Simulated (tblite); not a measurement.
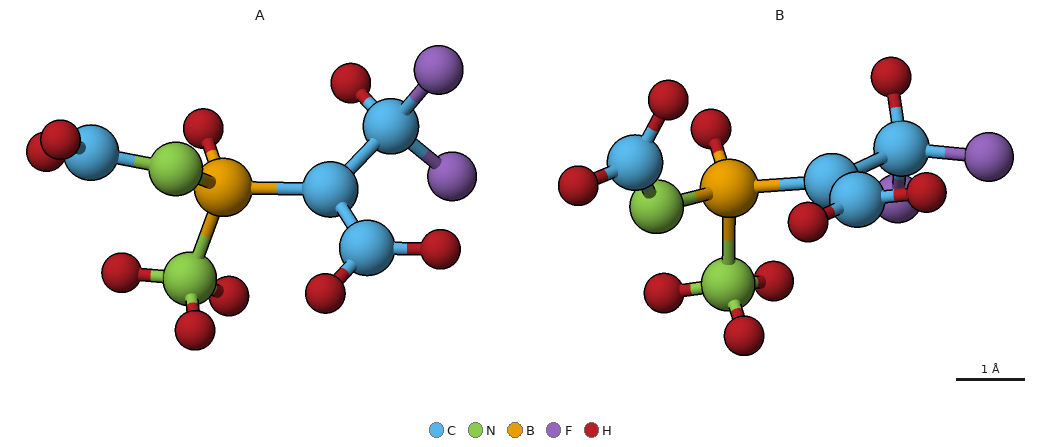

Two geometries of C4H9BF2N2, drawn at one scale. One is the start of a relaxation, the other its converged end. The picture is a ball-and-stick view, seen at a tilt.

These are results of GFN2-xTB geometry optimisation, gas phase (tblite 0.8.0), not measurements. 

### Which of the two is the end point?

Structure B is the relaxed one. The atom that moves furthest after the best rigid fit is an H atom (2.30 Å). Largest moves by element: H 2.30 Å, F 1.45 Å, C 0.98 Å, N 0.97 Å, B 0.31 Å. Some distances before and after: B–N 1.552 → 1.666 Å, C–F 1.393 → 1.358 Å, B–N 1.519 → 1.484 Å, B–C 1.588 → 1.620 Å. Bond angles that change, for instance: N–B–N 110.0° → 101.3°, N–B–C 110.0° → 116.2°, B–C–C 120.2° → 125.9°. Groups turn about B–N by about 120°, C–C by about 70°, B–C by about 40°. Over 161 geometry steps the energy falls by 74.3 kJ/mol. The run took 1.9 s on 1 thread of Arm Neoverse N1, with other jobs on the host.
